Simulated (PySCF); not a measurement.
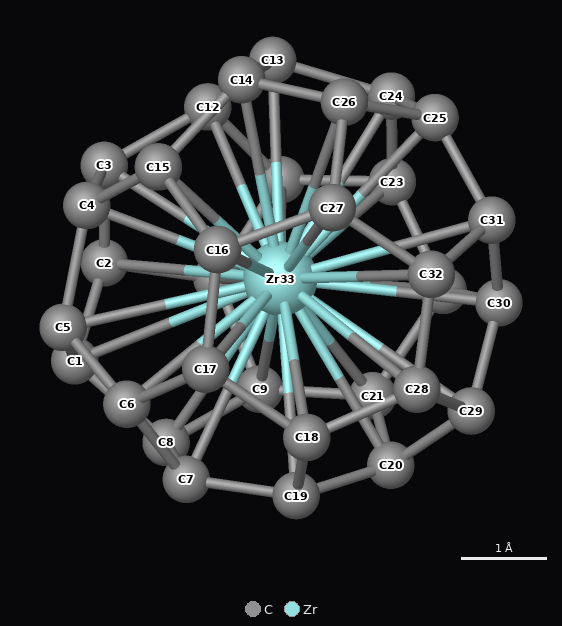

The input geometry (ball-and-stick view, seen at a tilt; atoms are numbered from 1 in the order of the input). Sticks mark near contacts. Bond lengths as drawn: C–C 1.40 to 1.51 Å and C–Zr 2.35 to 2.91 Å.

## NMR shielding calculation, with input and output: C32Zr

System: C32Zr.
Method: GIAO KT3/pcSseg-1 Zr:def2-SVP NMR shielding, non-relativistic, gas phase (PySCF 2.14.0).

The geometry comes from this level: GFN2-xTB. Figures and captions count atoms from 1; the log counts them from 0 in places.

## Input file
```
{"job": {"kind": "nmr", "xc": "KT3", "basis": {"default": "pcSseg-1", "Zr": "def2-SVP"}, "pop": false}, "charge": 0, "multiplicity": 1}
C      0.272034    -0.661063     2.830773
C     -0.270923     0.661692     2.830918
C      0.661792     1.550564     2.155255
C      1.733437     0.737201     1.593190
C      1.502051    -0.634511     2.083306
C      1.470207    -1.705735     1.138771
C      0.138547    -2.313437     1.240348
C     -0.661123    -1.549758     2.155452
C     -1.733071    -0.736292     1.594150
C     -1.501436     0.635359     2.084328
C     -1.470152     1.706781     1.139911
C     -0.138423     2.314371     1.240730
C      0.314916     2.596778    -0.051774
C      1.539181     2.018112    -0.522989
C      2.150074     0.920301     0.226268
C      2.223741    -0.248239    -0.732468
C      1.796628    -1.551864    -0.269122
C      0.764156    -2.263394    -1.008824
C     -0.315525    -2.595594    -0.051925
C     -1.539993    -2.016814    -0.522347
C     -2.150513    -0.919266     0.227479
C     -2.224780     0.249458    -0.730966
C     -1.797471     1.553105    -0.267800
C     -0.765374     2.264734    -1.008045
C     -0.127237     1.694044    -2.144972
C      1.304173     1.601027    -1.877511
C      1.653955     0.211936    -1.992719
C      0.125265    -1.692532    -2.145175
C     -1.306016    -1.599619    -1.877000
C     -1.655807    -0.210482    -1.991675
C     -0.583196     0.463449    -2.672841
C      0.580928    -0.461937    -2.673246
Zr    -0.000310     0.000719     0.007667
```

The first line tells a small driver script what to run in PySCF; the rest is the geometry in Å.

Command:
```bash
OMP_NUM_THREADS=2 python <driver script> task.json out
```

## Log
```
start: PBE on a coarse grid of 148277 points
cycle   1  E = -1257.7246822445  dE =  1.009e+01  |g| = 5.472e+00  |ddm| = 1.022e+01
cycle   2  E = -1196.8001619244  dE =  6.092e+01  |g| = 1.321e+01  |ddm| = 1.278e+02
cycle   3  E = -1260.9826388760  dE = -6.418e+01  |g| = 3.331e+00  |ddm| = 1.280e+02
cycle   4  E = -1245.9411894892  dE =  1.504e+01  |g| = 8.151e+00  |ddm| = 1.088e+01
cycle   5  E = -1262.3229401506  dE = -1.638e+01  |g| = 2.813e+00  |ddm| = 8.345e+00
cycle   6  E = -1261.1530569720  dE =  1.170e+00  |g| = 3.385e+00  |ddm| = 5.196e+00
cycle   7  E = -1263.9854925377  dE = -2.832e+00  |g| = 1.168e+00  |ddm| = 3.666e+00
cycle   8  E = -1263.9494853687  dE =  3.601e-02  |g| = 1.207e+00  |ddm| = 2.691e+00
cycle   9  E = -1264.3128202404  dE = -3.633e-01  |g| = 4.265e-01  |ddm| = 2.186e+00
cycle  10  E = -1264.2216260438  dE =  9.119e-02  |g| = 6.956e-01  |ddm| = 1.388e+00
cycle  11  E = -1264.3363118415  dE = -1.147e-01  |g| = 3.085e-01  |ddm| = 1.375e+00
cycle  12  E = -1264.3615597833  dE = -2.525e-02  |g| = 9.451e-02  |ddm| = 5.883e-01
cycle  13  E = -1264.3621010336  dE = -5.413e-04  |g| = 8.121e-02  |ddm| = 2.330e-01
cycle  14  E = -1264.3637125863  dE = -1.612e-03  |g| = 2.829e-02  |ddm| = 1.251e-01
cycle  15  E = -1264.3638836382  dE = -1.711e-04  |g| = 1.264e-02  |ddm| = 5.397e-02
cycle  16  E = -1264.3639242363  dE = -4.060e-05  |g| = 4.529e-03  |ddm| = 2.131e-02
final grid: 310371 points
cycle  17  E = -1286.5842667084  dE = -4.673e-02  |g| = 3.150e-01  |ddm| = 1.023e+00
cycle  18  E = -1286.3539529086  dE =  2.303e-01  |g| = 9.958e-01  |ddm| = 1.847e+00
cycle  19  E = -1286.6024538863  dE = -2.485e-01  |g| = 1.434e-01  |ddm| = 1.529e+00
cycle  20  E = -1286.6063679108  dE = -3.914e-03  |g| = 8.354e-02  |ddm| = 3.259e-01
cycle  21  E = -1286.6076075418  dE = -1.240e-03  |g| = 5.137e-02  |ddm| = 1.792e-01
cycle  22  E = -1286.6081143603  dE = -5.068e-04  |g| = 3.033e-02  |ddm| = 9.691e-02
cycle  23  E = -1286.6083599698  dE = -2.456e-04  |g| = 1.111e-02  |ddm| = 5.340e-02
cycle  24  E = -1286.6083902714  dE = -3.030e-05  |g| = 4.061e-03  |ddm| = 1.912e-02
cycle  25  E = -1286.6083920560  dE = -1.785e-06  |g| = 3.259e-03  |ddm| = 1.046e-02
cycle  26  E = -1286.6083947722  dE = -2.716e-06  |g| = 9.828e-04  |ddm| = 5.950e-03
cycle  27  E = -1286.6083959023  dE = -1.130e-06  |g| = 1.475e-03  |ddm| = 3.438e-03
cycle  28  E = -1286.6083955449  dE =  3.574e-07  |g| = 2.764e-04  |ddm| = 2.330e-03
cycle  29  E = -1286.6083957855  dE = -2.406e-07  |g| = 5.644e-05  |ddm| = 4.477e-04
converged SCF energy = -1286.6083957855

GIAO shielding tensors (ppm)
atom      isotropic    diamagn.    paramagn.     s11        s22        s33       span
  0 C        8.719     289.500    -280.781   -153.280     35.536    143.902    297.181
  1 C        8.738     289.524    -280.786   -153.265     35.573    143.906    297.171
  2 C       31.145     279.480    -248.335    -58.821     26.743    125.513    184.335
  3 C       73.564     269.705    -196.142      1.297     68.475    150.920    149.623
  4 C       46.144     276.571    -230.427    -23.880     37.634    124.677    148.558
  5 C       49.672     273.671    -223.999      1.822     26.607    120.587    118.765
  6 C       39.730     279.621    -239.891    -28.897      8.291    139.796    168.693
  7 C       31.122     279.469    -248.348    -58.915     26.771    125.510    184.425
  8 C       73.563     269.708    -196.145      1.280     68.478    150.930    149.651
  9 C       46.159     276.583    -230.424    -23.867     37.657    124.687    148.555
 10 C       49.687     273.706    -224.019      1.841     26.632    120.589    118.748
 11 C       39.729     279.644    -239.915    -28.848      8.239    139.797    168.645
 12 C       33.890     278.405    -244.515    -43.099     12.637    132.134    175.233
 13 C       41.758     275.619    -233.861    -25.471     12.826    137.919    163.390
 14 C       49.728     263.884    -214.156    -20.156     43.990    125.349    145.506
 15 C       43.336     264.538    -221.203    -26.184     32.592    123.599    149.783
 16 C       40.706     266.919    -226.213    -14.027      4.553    131.591    145.618
 17 C       62.373     275.109    -212.736     13.076     52.908    121.134    108.058
 18 C       33.911     278.385    -244.474    -43.089     12.692    132.130    175.219
 19 C       41.733     275.608    -233.875    -25.514     12.814    137.900    163.414
 20 C       49.742     263.887    -214.145    -20.111     43.991    125.345    145.456
 21 C       43.338     264.559    -221.220    -26.182     32.607    123.589    149.771
 22 C       40.713     266.938    -226.225    -14.004      4.564    131.580    145.584
 23 C       62.354     275.147    -212.793     13.001     52.943    121.118    108.117
 24 C       51.309     283.501    -232.192    -39.606     41.611    151.923    191.530
 25 C       46.448     283.093    -236.645    -33.355     50.473    122.226    155.581
 26 C       56.594     275.854    -219.260     -3.801     51.704    121.881    125.682
 27 C       51.310     283.482    -232.172    -39.524     41.524    151.931    191.455
 28 C       46.430     283.080    -236.650    -33.344     50.408    122.225    155.569
 29 C       56.571     275.865    -219.294     -3.827     51.673    121.866    125.692
 30 C       64.962     283.016    -218.054    -23.626     78.869    139.643    163.268
 31 C       64.992     283.003    -218.011    -23.598     78.926    139.647    163.245
 32 Zr         nan         nan         nan        nan        nan        nan        nan
```

## Key numbers

| quantity | value |
| --- | --- |
| outcome | converged |
| total energy | −1286.608396 hartree |
| HOMO | −4.90 eV |
| LUMO | −4.38 eV |
| dipole moment | 0.55 D |
| hardware | 2 CPU threads, shared host |
| wall time | 1.9 min (CPU time 3.6 min) |
| peak memory | 1.7 GiB |

Spin–orbit coupling is left out, which matters for the heavy atoms.

Hardware: 2 threads of Arm Neoverse V1. The machine was shared with other jobs.
